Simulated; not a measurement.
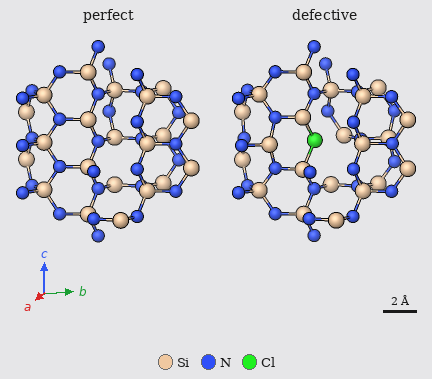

Left: perfect Si₃N₄. Right: the same region with one point defect, after relaxing the atoms in a supercell of 42 sites. The picture is a ball-and-stick view of the atoms within 6.0 Å of one point, in a slice 5.0 Å thick across the line of sight, seen slightly off an axis.

Method: DFT, PBEsol, PAW, plane waves. Settings: plane-wave cutoff 420 eV; k-point mesh 1 × 1 × 1; mesh shifted by (0.25, 0.25, 0.25); collinear spin. Fermi-Dirac smearing of 0.01 eV. A uniform background neutralises the charged cell. The axes drawn are those of the host's conventional cell.

Question: Which defect is it?

Answer: A nitrogen atom is replaced by chlorine.

The charge state of the cell is +1.

Question: How does the lattice respond?

Answer: In the host the N atom has 3 Si at 1.74 Å; the Cl atom ends with 2 Si at 2.11 Å. Of the host's atoms, a silicon atom moves furthest from its site, by 1.12 Å. The Cl atom itself moves 0.36 Å from where it was put. The cell's net moment is 1.00 μB.

Limits of the set-up: the periodic images lie only 7.6 Å apart, so the values are limited by the cell's size; the cell is charged, on a uniform background, and energies carry no finite-size correction.

Timing: the run behind this (42 atoms in its input, 2 SCF iterations) took 32 s of wall time on one NVIDIA GB300 GPU, with 8 threads of Arm Neoverse V2. The machine was shared, and the program was a development build.
